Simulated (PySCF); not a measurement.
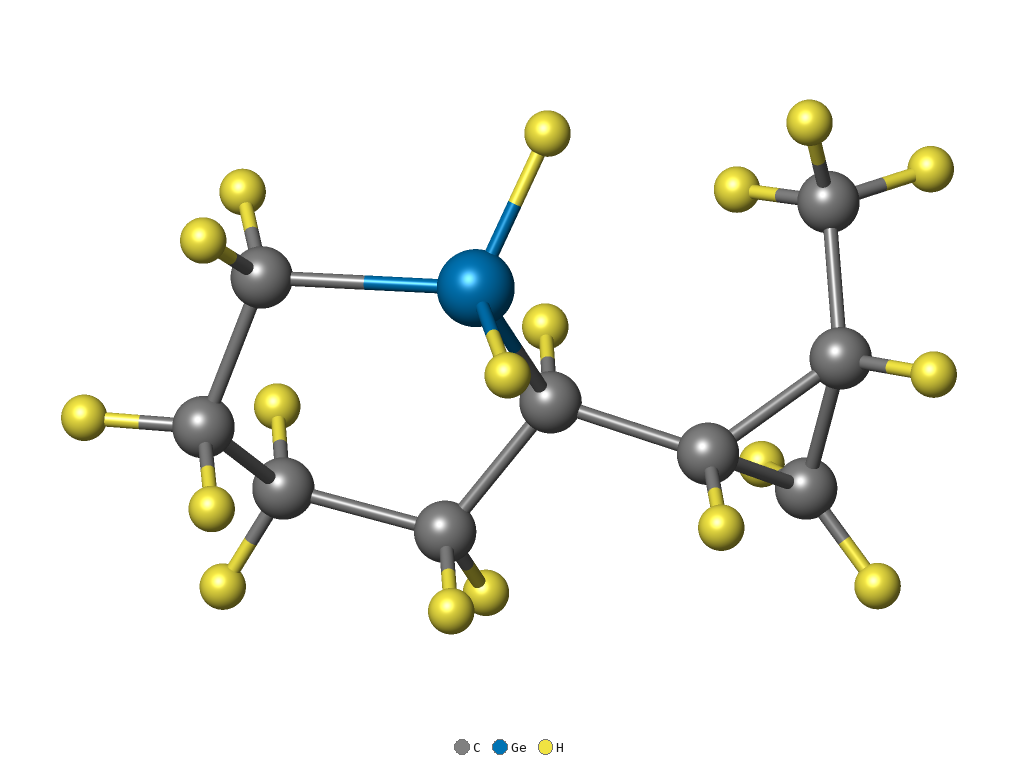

Source: calculation with PySCF.

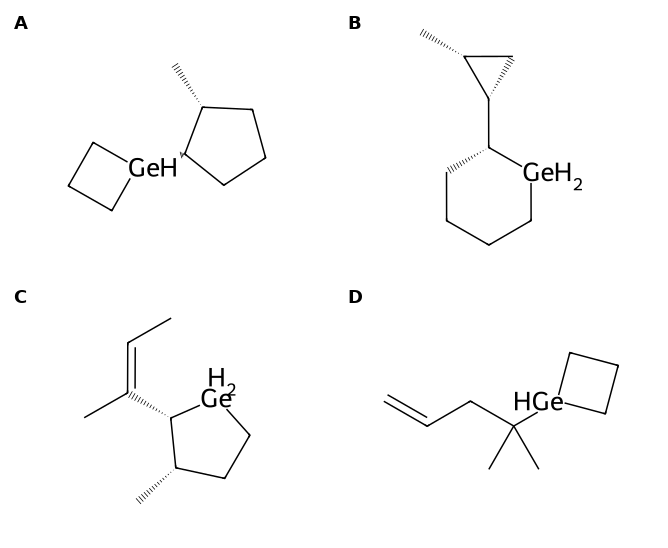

> Which structural formula matches the 3D model?

B, `C[C@@H]1C[C@@H]1[C@H]1CCC[CH2][GeH2]1`.

Cost: 4 timed runs behind this (inputs of 28 atoms) took 9.8 to 20 min of wall time each, on one thread of AMD EPYC. The hosts were shared, so the times are rough.
